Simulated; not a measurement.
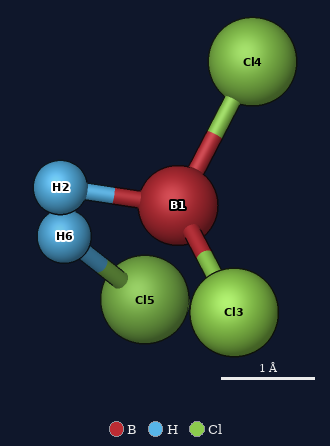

**Figure 1.** The input geometry (ball-and-stick view, seen at a tilt; atoms are numbered from 1 in the order of the input). Bond lengths as drawn: B–Cl 1.77 Å, B–H 1.30 Å and Cl–H 1.56 Å.

**BH2Cl3: molecular dynamics (part 1 of 3)**

BH2Cl3, computed with RKS PBE/6-31G*.

It belongs to a series of runs on one base structure; here: dynamics from the highest image of the converged band. Figures and captions count atoms from 1; the log counts them from 0 in places.

Input
```yaml
crystal:
  periodic: [false, false, false]
  atoms:
    - { symbol: B, position_ang: [0.015732, -0.235736, 0.060871] }
    - { symbol: H, position_ang: [0.012146, 0.17614, 1.289379] }
    - { symbol: Cl, position_ang: [1.557455, 0.185317, -0.705468] }
    - { symbol: Cl, position_ang: [-1.546124, 0.126108, -0.694818] }
    - { symbol: Cl, position_ang: [0.056892, -2.286044, 0.685468] }
    - { symbol: H, position_ang: [0.032798, -0.889485, 1.384266] }
basis:
  gaussian: { orbitals: "6-31G*" }
hamiltonian:
  xc: pbe
md:
  timestep: 0.5
  n_steps: 200
  ensemble: nve
  temperature: 100.0
  initial_velocities: maxwell_boltzmann
  seed: 9217
```

Machine: 1 thread of Arm Neoverse V1, 24 GiB of memory available, shared host.

Launched with:
```bash
dft run input.yaml --threads 1 --pin off --max-ram 2048MiB --backend cpu --events-out ev --progress --plain --runs-dir out
```

Log
```
Engine: dft, aarch64-unknown-linux-gnu
Functional definition: PBE
  parameter kappa = 0.804
  parameter beta = 0.06672455060314922
  exchange = pbe_x(kappa = kappa, mu = beta*pi^2/3)
  correlation = pbe_c(beta = beta)
914 factors; their error is unknown
mean field evaluation 1: about -38259.2980 eV, gradient 1.3e1 eV
mean field evaluation 2: about -38259.3660 eV, gradient 1.3e1 eV
mean field evaluation 4: about -38259.8347 eV, gradient 1.2e0 eV
mean field evaluation 8: about -38259.8049 eV, gradient 1.5e-1 eV
mean field evaluation 16: about -38259.8049 eV, gradient 3.3e-5 eV
mean field -38259.80490303 eV, -1406.0218967590 hartree, gradient 3.3e-5 eV, S^2 0.000000; 0 other end points of the search recorded, 0 dependent functions left out
the calculation of the forces begins
reference -38259.80492729 eV, -1406.0218976506 hartree; 29, 29 occupied and 47, 47 virtual orbitals, 914 factors
md step     0: t =     0.00 fs  T =   100.0 K  F+E_penalty+E_count = -38259.80490303 eV  E_kin = 0.051704 eV  conserved = -38259.75319903 eV  (24 SCF iters)
these checks for a lower state are left out or cut short: starts, cluster_reference, orbital_swaps, neighbouring_geometries, increment
914 factors; their error is unknown
mean field -38259.80454807 eV, -1406.0218837147 hartree, gradient 1.8e-5 eV, S^2 0.000000; 0 other end points of the search recorded, 0 dependent functions left out
the calculation of the forces begins
reference -38259.80457234 eV, -1406.0218846066 hartree; 29, 29 occupied and 47, 47 virtual orbitals, 914 factors
md step     1: t =     0.50 fs  T =    99.3 K  F+E_penalty+E_count = -38259.80454807 eV  E_kin = 0.051350 eV  conserved = -38259.75319796 eV  (29 SCF iters)
[... from here on the SCF iterations and repeated set-up lines of each step are left out, up to the last step ...]
md step     2: t =     1.00 fs  T =    97.3 K  F+E_penalty+E_count = -38259.80350736 eV  E_kin = 0.050313 eV  conserved = -38259.75319478 eV  (29 SCF iters)
md step     3: t =     1.50 fs  T =    94.1 K  F+E_penalty+E_count = -38259.80183200 eV  E_kin = 0.048642 eV  conserved = -38259.75318975 eV  (30 SCF iters)
md step     4: t =     2.00 fs  T =    89.8 K  F+E_penalty+E_count = -38259.79960271 eV  E_kin = 0.046419 eV  conserved = -38259.75318334 eV  (29 SCF iters)
md step     5: t =     2.50 fs  T =    84.6 K  F+E_penalty+E_count = -38259.79692272 eV  E_kin = 0.043747 eV  conserved = -38259.75317599 eV  (29 SCF iters)
md step     6: t =     3.00 fs  T =    78.8 K  F+E_penalty+E_count = -38259.79390988 eV  E_kin = 0.040742 eV  conserved = -38259.75316829 eV  (30 SCF iters)
md step     7: t =     3.50 fs  T =    72.6 K  F+E_penalty+E_count = -38259.79068814 eV  E_kin = 0.037527 eV  conserved = -38259.75316067 eV  (29 SCF iters)
md step     8: t =     4.00 fs  T =    66.2 K  F+E_penalty+E_count = -38259.78737992 eV  E_kin = 0.034226 eV  conserved = -38259.75315356 eV  (29 SCF iters)
md step     9: t =     4.50 fs  T =    59.9 K  F+E_penalty+E_count = -38259.78409937 eV  E_kin = 0.030952 eV  conserved = -38259.75314730 eV  (29 SCF iters)
md step    10: t =     5.00 fs  T =    53.8 K  F+E_penalty+E_count = -38259.78094729 eV  E_kin = 0.027805 eV  conserved = -38259.75314216 eV  (22 SCF iters)
md step    11: t =     5.50 fs  T =    48.1 K  F+E_penalty+E_count = -38259.77800738 eV  E_kin = 0.024869 eV  conserved = -38259.75313812 eV  (22 SCF iters)
md step    12: t =     6.00 fs  T =    43.0 K  F+E_penalty+E_count = -38259.77534437 eV  E_kin = 0.022210 eV  conserved = -38259.75313485 eV  (21 SCF iters)
md step    13: t =     6.50 fs  T =    38.4 K  F+E_penalty+E_count = -38259.77300494 eV  E_kin = 0.019872 eV  conserved = -38259.75313318 eV  (21 SCF iters)
md step    14: t =     7.00 fs  T =    34.6 K  F+E_penalty+E_count = -38259.77101594 eV  E_kin = 0.017883 eV  conserved = -38259.75313256 eV  (21 SCF iters)
md step    15: t =     7.50 fs  T =    31.4 K  F+E_penalty+E_count = -38259.76938762 eV  E_kin = 0.016255 eV  conserved = -38259.75313289 eV  (21 SCF iters)
md step    16: t =     8.00 fs  T =    29.0 K  F+E_penalty+E_count = -38259.76811537 eV  E_kin = 0.014981 eV  conserved = -38259.75313395 eV  (21 SCF iters)
md step    17: t =     8.50 fs  T =    27.2 K  F+E_penalty+E_count = -38259.76718253 eV  E_kin = 0.014047 eV  conserved = -38259.75313564 eV  (21 SCF iters)
md step    18: t =     9.00 fs  T =    26.0 K  F+E_penalty+E_count = -38259.76656309 eV  E_kin = 0.013425 eV  conserved = -38259.75313780 eV  (21 SCF iters)
md step    19: t =     9.50 fs  T =    25.3 K  F+E_penalty+E_count = -38259.76622476 eV  E_kin = 0.013085 eV  conserved = -38259.75314010 eV  (26 SCF iters)
md step    20: t =    10.00 fs  T =    25.1 K  F+E_penalty+E_count = -38259.76613254 eV  E_kin = 0.012990 eV  conserved = -38259.75314242 eV  (21 SCF iters)
md step    21: t =    10.50 fs  T =    25.4 K  F+E_penalty+E_count = -38259.76625160 eV  E_kin = 0.013107 eV  conserved = -38259.75314451 eV  (21 SCF iters)
md step    22: t =    11.00 fs  T =    25.9 K  F+E_penalty+E_count = -38259.76655051 eV  E_kin = 0.013404 eV  conserved = -38259.75314622 eV  (21 SCF iters)
md step    23: t =    11.50 fs  T =    26.8 K  F+E_penalty+E_count = -38259.76700386 eV  E_kin = 0.013856 eV  conserved = -38259.75314743 eV  (29 SCF iters)
md step    24: t =    12.00 fs  T =    27.9 K  F+E_penalty+E_count = -38259.76759417 eV  E_kin = 0.014446 eV  conserved = -38259.75314806 eV  (29 SCF iters)
md step    25: t =    12.50 fs  T =    29.3 K  F+E_penalty+E_count = -38259.76831300 eV  E_kin = 0.015165 eV  conserved = -38259.75314809 eV  (29 SCF iters)
md step    26: t =    13.00 fs  T =    31.0 K  F+E_penalty+E_count = -38259.76916077 eV  E_kin = 0.016013 eV  conserved = -38259.75314762 eV  (29 SCF iters)
md step    27: t =    13.50 fs  T =    32.9 K  F+E_penalty+E_count = -38259.77014525 eV  E_kin = 0.016998 eV  conserved = -38259.75314679 eV  (29 SCF iters)
md step    28: t =    14.00 fs  T =    35.1 K  F+E_penalty+E_count = -38259.77127882 eV  E_kin = 0.018133 eV  conserved = -38259.75314596 eV  (29 SCF iters)
md step    29: t =    14.50 fs  T =    37.6 K  F+E_penalty+E_count = -38259.77257419 eV  E_kin = 0.019429 eV  conserved = -38259.75314537 eV  (21 SCF iters)
md step    30: t =    15.00 fs  T =    40.4 K  F+E_penalty+E_count = -38259.77404002 eV  E_kin = 0.020895 eV  conserved = -38259.75314534 eV  (21 SCF iters)
md step    31: t =    15.50 fs  T =    43.6 K  F+E_penalty+E_count = -38259.77567602 eV  E_kin = 0.022530 eV  conserved = -38259.75314609 eV  (22 SCF iters)
md step    32: t =    16.00 fs  T =    47.0 K  F+E_penalty+E_count = -38259.77746936 eV  E_kin = 0.024322 eV  conserved = -38259.75314779 eV  (22 SCF iters)
md step    33: t =    16.50 fs  T =    50.8 K  F+E_penalty+E_count = -38259.77939223 eV  E_kin = 0.026242 eV  conserved = -38259.75315041 eV  (22 SCF iters)
md step    34: t =    17.00 fs  T =    54.6 K  F+E_penalty+E_count = -38259.78140205 eV  E_kin = 0.028248 eV  conserved = -38259.75315389 eV  (22 SCF iters)
md step    35: t =    17.50 fs  T =    58.6 K  F+E_penalty+E_count = -38259.78344369 eV  E_kin = 0.030286 eV  conserved = -38259.75315786 eV  (29 SCF iters)
md step    36: t =    18.00 fs  T =    62.5 K  F+E_penalty+E_count = -38259.78545469 eV  E_kin = 0.032293 eV  conserved = -38259.75316192 eV  (29 SCF iters)
md step    37: t =    18.50 fs  T =    66.2 K  F+E_penalty+E_count = -38259.78737181 eV  E_kin = 0.034206 eV  conserved = -38259.75316552 eV  (29 SCF iters)
md step    38: t =    19.00 fs  T =    69.6 K  F+E_penalty+E_count = -38259.78913911 eV  E_kin = 0.035971 eV  conserved = -38259.75316822 eV  (29 SCF iters)
md step    39: t =    19.50 fs  T =    72.6 K  F+E_penalty+E_count = -38259.79071554 eV  E_kin = 0.037546 eV  conserved = -38259.75316958 eV  (29 SCF iters)
md step    40: t =    20.00 fs  T =    75.3 K  F+E_penalty+E_count = -38259.79208178 eV  E_kin = 0.038913 eV  conserved = -38259.75316918 eV  (25 SCF iters)
md step    41: t =    20.50 fs  T =    77.5 K  F+E_penalty+E_count = -38259.79324550 eV  E_kin = 0.040079 eV  conserved = -38259.75316693 eV  (29 SCF iters)
md step    42: t =    21.00 fs  T =    79.5 K  F+E_penalty+E_count = -38259.79424389 eV  E_kin = 0.041081 eV  conserved = -38259.75316294 eV  (29 SCF iters)
md step    43: t =    21.50 fs  T =    81.2 K  F+E_penalty+E_count = -38259.79514338 eV  E_kin = 0.041986 eV  conserved = -38259.75315704 eV  (30 SCF iters)
md step    44: t =    22.00 fs  T =    83.0 K  F+E_penalty+E_count = -38259.79603825 eV  E_kin = 0.042889 eV  conserved = -38259.75314972 eV  (30 SCF iters)
md step    45: t =    22.50 fs  T =    84.9 K  F+E_penalty+E_count = -38259.79704563 eV  E_kin = 0.043904 eV  conserved = -38259.75314141 eV  (30 SCF iters)
md step    46: t =    23.00 fs  T =    87.4 K  F+E_penalty+E_count = -38259.79829913 eV  E_kin = 0.045167 eV  conserved = -38259.75313224 eV  (28 SCF iters)
md step    47: t =    23.50 fs  T =    90.6 K  F+E_penalty+E_count = -38259.79994253 eV  E_kin = 0.046819 eV  conserved = -38259.75312304 eV  (28 SCF iters)
md step    48: t =    24.00 fs  T =    94.8 K  F+E_penalty+E_count = -38259.80212057 eV  E_kin = 0.049006 eV  conserved = -38259.75311437 eV  (29 SCF iters)
md step    49: t =    24.50 fs  T =   100.3 K  F+E_penalty+E_count = -38259.80497051 eV  E_kin = 0.051864 eV  conserved = -38259.75310672 eV  (27 SCF iters)
md step    50: t =    25.00 fs  T =   107.4 K  F+E_penalty+E_count = -38259.80861330 eV  E_kin = 0.055513 eV  conserved = -38259.75310073 eV  (28 SCF iters)
md step    51: t =    25.50 fs  T =   116.1 K  F+E_penalty+E_count = -38259.81314436 eV  E_kin = 0.060047 eV  conserved = -38259.75309699 eV  (28 SCF iters)
md step    52: t =    26.00 fs  T =   126.7 K  F+E_penalty+E_count = -38259.81862472 eV  E_kin = 0.065529 eV  conserved = -38259.75309598 eV  (28 SCF iters)
md step    53: t =    26.50 fs  T =   139.2 K  F+E_penalty+E_count = -38259.82507331 eV  E_kin = 0.071975 eV  conserved = -38259.75309849 eV  (29 SCF iters)
md step    54: t =    27.00 fs  T =   153.5 K  F+E_penalty+E_count = -38259.83245953 eV  E_kin = 0.079355 eV  conserved = -38259.75310465 eV  (28 SCF iters)
md step    55: t =    27.50 fs  T =   169.4 K  F+E_penalty+E_count = -38259.84070101 eV  E_kin = 0.087586 eV  conserved = -38259.75311479 eV  (28 SCF iters)
md step    56: t =    28.00 fs  T =   186.7 K  F+E_penalty+E_count = -38259.84966530 eV  E_kin = 0.096538 eV  conserved = -38259.75312774 eV  (28 SCF iters)
md step    57: t =    28.50 fs  T =   205.1 K  F+E_penalty+E_count = -38259.85918544 eV  E_kin = 0.106043 eV  conserved = -38259.75314253 eV  (28 SCF iters)
md step    58: t =    29.00 fs  T =   224.2 K  F+E_penalty+E_count = -38259.86908660 eV  E_kin = 0.115931 eV  conserved = -38259.75315570 eV  (25 SCF iters)
md step    59: t =    29.50 fs  T =   243.8 K  F+E_penalty+E_count = -38259.87923640 eV  E_kin = 0.126073 eV  conserved = -38259.75316307 eV  (28 SCF iters)
md step    60: t =    30.00 fs  T =   263.9 K  F+E_penalty+E_count = -38259.88961018 eV  E_kin = 0.136450 eV  conserved = -38259.75315974 eV  (28 SCF iters)
md step    61: t =    30.50 fs  T =   284.7 K  F+E_penalty+E_count = -38259.90036228 eV  E_kin = 0.147221 eV  conserved = -38259.75314175 eV  (28 SCF iters)
md step    62: t =    31.00 fs  T =   307.1 K  F+E_penalty+E_count = -38259.91187506 eV  E_kin = 0.158766 eV  conserved = -38259.75310897 eV  (28 SCF iters)
md step    63: t =    31.50 fs  T =   332.0 K  F+E_penalty+E_count = -38259.92474579 eV  E_kin = 0.171678 eV  conserved = -38259.75306801 eV  (28 SCF iters)
md step    64: t =    32.00 fs  T =   361.0 K  F+E_penalty+E_count = -38259.93967609 eV  E_kin = 0.186645 eV  conserved = -38259.75303130 eV  (28 SCF iters)
md step    65: t =    32.50 fs  T =   395.1 K  F+E_penalty+E_count = -38259.95727190 eV  E_kin = 0.204258 eV  conserved = -38259.75301390 eV  (28 SCF iters)
md step    66: t =    33.00 fs  T =   434.8 K  F+E_penalty+E_count = -38259.97781609 eV  E_kin = 0.224790 eV  conserved = -38259.75302559 eV  (27 SCF iters)
md step    67: t =    33.50 fs  T =   479.8 K  F+E_penalty+E_count = -38260.00112783 eV  E_kin = 0.248064 eV  conserved = -38259.75306431 eV  (27 SCF iters)
md step    68: t =    34.00 fs  T =   528.9 K  F+E_penalty+E_count = -38260.02660329 eV  E_kin = 0.273488 eV  conserved = -38259.75311559 eV  (28 SCF iters)
md step    69: t =    34.50 fs  T =   580.8 K  F+E_penalty+E_count = -38260.05344390 eV  E_kin = 0.300285 eV  conserved = -38259.75315863 eV  (28 SCF iters)
md step    70: t =    35.00 fs  T =   634.0 K  F+E_penalty+E_count = -38260.08097657 eV  E_kin = 0.327800 eV  conserved = -38259.75317671 eV  (28 SCF iters)
md step    71: t =    35.50 fs  T =   688.1 K  F+E_penalty+E_count = -38260.10891794 eV  E_kin = 0.355754 eV  conserved = -38259.75316355 eV  (28 SCF iters)
md step    72: t =    36.00 fs  T =   743.4 K  F+E_penalty+E_count = -38260.13747492 eV  E_kin = 0.384350 eV  conserved = -38259.75312527 eV  (28 SCF iters)
md step    73: t =    36.50 fs  T =   801.0 K  F+E_penalty+E_count = -38260.16724996 eV  E_kin = 0.414172 eV  conserved = -38259.75307800 eV  (27 SCF iters)
md step    74: t =    37.00 fs  T =   862.5 K  F+E_penalty+E_count = -38260.19899148 eV  E_kin = 0.445948 eV  conserved = -38259.75304319 eV  (26 SCF iters)
md step    75: t =    37.50 fs  T =   928.8 K  F+E_penalty+E_count = -38260.23326649 eV  E_kin = 0.480226 eV  conserved = -38259.75304049 eV  (26 SCF iters)
md step    76: t =    38.00 fs  T =  1000.1 K  F+E_penalty+E_count = -38260.27015341 eV  E_kin = 0.517071 eV  conserved = -38259.75308288 eV  (26 SCF iters)
md step    77: t =    38.50 fs  T =  1075.1 K  F+E_penalty+E_count = -38260.30905407 eV  E_kin = 0.555885 eV  conserved = -38259.75316895 eV  (25 SCF iters)
md step    78: t =    39.00 fs  T =  1151.7 K  F+E_penalty+E_count = -38260.34873904 eV  E_kin = 0.595464 eV  conserved = -38259.75327491 eV  (26 SCF iters)
md step    79: t =    39.50 fs  T =  1226.9 K  F+E_penalty+E_count = -38260.38772168 eV  E_kin = 0.634364 eV  conserved = -38259.75335775 eV  (26 SCF iters)
md step    80: t =    40.00 fs  T =  1298.8 K  F+E_penalty+E_count = -38260.42492236 eV  E_kin = 0.671553 eV  conserved = -38259.75336928 eV  (27 SCF iters)
md step    81: t =    40.50 fs  T =  1367.5 K  F+E_penalty+E_count = -38260.46035596 eV  E_kin = 0.707062 eV  conserved = -38259.75329379 eV  (26 SCF iters)
md step    82: t =    41.00 fs  T =  1435.3 K  F+E_penalty+E_count = -38260.49531035 eV  E_kin = 0.742133 eV  conserved = -38259.75317750 eV  (27 SCF iters)
md step    83: t =    41.50 fs  T =  1505.7 K  F+E_penalty+E_count = -38260.53160696 eV  E_kin = 0.778493 eV  conserved = -38259.75311380 eV  (27 SCF iters)
md step    84: t =    42.00 fs  T =  1580.2 K  F+E_penalty+E_count = -38260.57021899 eV  E_kin = 0.817048 eV  conserved = -38259.75317089 eV  (26 SCF iters)
md step    85: t =    42.50 fs  T =  1657.5 K  F+E_penalty+E_count = -38260.61030859 eV  E_kin = 0.856984 eV  conserved = -38259.75332435 eV  (26 SCF iters)
md step    86: t =    43.00 fs  T =  1733.2 K  F+E_penalty+E_count = -38260.64960807 eV  E_kin = 0.896132 eV  conserved = -38259.75347569 eV  (26 SCF iters)
md step    87: t =    43.50 fs  T =  1803.2 K  F+E_penalty+E_count = -38260.68588253 eV  E_kin = 0.932347 eV  conserved = -38259.75353559 eV  (26 SCF iters)
md step    88: t =    44.00 fs  T =  1866.0 K  F+E_penalty+E_count = -38260.71828600 eV  E_kin = 0.964803 eV  conserved = -38259.75348322 eV  (26 SCF iters)
md step    89: t =    44.50 fs  T =  1923.1 K  F+E_penalty+E_count = -38260.74770165 eV  E_kin = 0.994338 eV  conserved = -38259.75336413 eV  (26 SCF iters)
md step    90: t =    45.00 fs  T =  1978.2 K  F+E_penalty+E_count = -38260.77606522 eV  E_kin = 1.022816 eV  conserved = -38259.75324883 eV  (26 SCF iters)
md step    91: t =    45.50 fs  T =  2034.8 K  F+E_penalty+E_count = -38260.80526174 eV  E_kin = 1.052065 eV  conserved = -38259.75319710 eV  (26 SCF iters)
md step    92: t =    46.00 fs  T =  2094.5 K  F+E_penalty+E_count = -38260.83617960 eV  E_kin = 1.082944 eV  conserved = -38259.75323537 eV  (27 SCF iters)
md step    93: t =    46.50 fs  T =  2156.4 K  F+E_penalty+E_count = -38260.86827991 eV  E_kin = 1.114930 eV  conserved = -38259.75334981 eV  (27 SCF iters)
md step    94: t =    47.00 fs  T =  2217.1 K  F+E_penalty+E_count = -38260.89982109 eV  E_kin = 1.146335 eV  conserved = -38259.75348630 eV  (27 SCF iters)
md step    95: t =    47.50 fs  T =  2272.9 K  F+E_penalty+E_count = -38260.92872174 eV  E_kin = 1.175156 eV  conserved = -38259.75356556 eV  (27 SCF iters)
md step    96: t =    48.00 fs  T =  2321.4 K  F+E_penalty+E_count = -38260.95379001 eV  E_kin = 1.200267 eV  conserved = -38259.75352321 eV  (25 SCF iters)
md step    97: t =    48.50 fs  T =  2364.1 K  F+E_penalty+E_count = -38260.97567864 eV  E_kin = 1.222313 eV  conserved = -38259.75336594 eV  (27 SCF iters)
md step    98: t =    49.00 fs  T =  2405.1 K  F+E_penalty+E_count = -38260.99674230 eV  E_kin = 1.243548 eV  conserved = -38259.75319443 eV  (27 SCF iters)
md step    99: t =    49.50 fs  T =  2449.3 K  F+E_penalty+E_count = -38261.01952598 eV  E_kin = 1.266388 eV  conserved = -38259.75313787 eV  (27 SCF iters)
md step   100: t =    50.00 fs  T =  2498.1 K  F+E_penalty+E_count = -38261.04487474 eV  E_kin = 1.291635 eV  conserved = -38259.75323943 eV  (27 SCF iters)
md step   101: t =    50.50 fs  T =  2548.9 K  F+E_penalty+E_count = -38261.07131798 eV  E_kin = 1.317905 eV  conserved = -38259.75341293 eV  (28 SCF iters)
md step   102: t =    51.00 fs  T =  2597.1 K  F+E_penalty+E_count = -38261.09632090 eV  E_kin = 1.342794 eV  conserved = -38259.75352715 eV  (28 SCF iters)
md step   103: t =    51.50 fs  T =  2639.5 K  F+E_penalty+E_count = -38261.11821835 eV  E_kin = 1.364703 eV  conserved = -38259.75351562 eV  (28 SCF iters)
md step   104: t =    52.00 fs  T =  2676.5 K  F+E_penalty+E_count = -38261.13723871 eV  E_kin = 1.383833 eV  conserved = -38259.75340600 eV  (28 SCF iters)
md step   105: t =    52.50 fs  T =  2711.3 K  F+E_penalty+E_count = -38261.15512049 eV  E_kin = 1.401844 eV  conserved = -38259.75327653 eV  (27 SCF iters)
md step   106: t =    53.00 fs  T =  2747.8 K  F+E_penalty+E_count = -38261.17391082 eV  E_kin = 1.420707 eV  conserved = -38259.75320347 eV  (27 SCF iters)
md step   107: t =    53.50 fs  T =  2788.0 K  F+E_penalty+E_count = -38261.19475955 eV  E_kin = 1.441530 eV  conserved = -38259.75322988 eV  (27 SCF iters)
```

The PBE/6-31G* dynamics run behind this (6 atoms in its input) took 7.6 min on one thread of Arm Neoverse V1. The machine was shared, so the time is rough. The program was a development build.
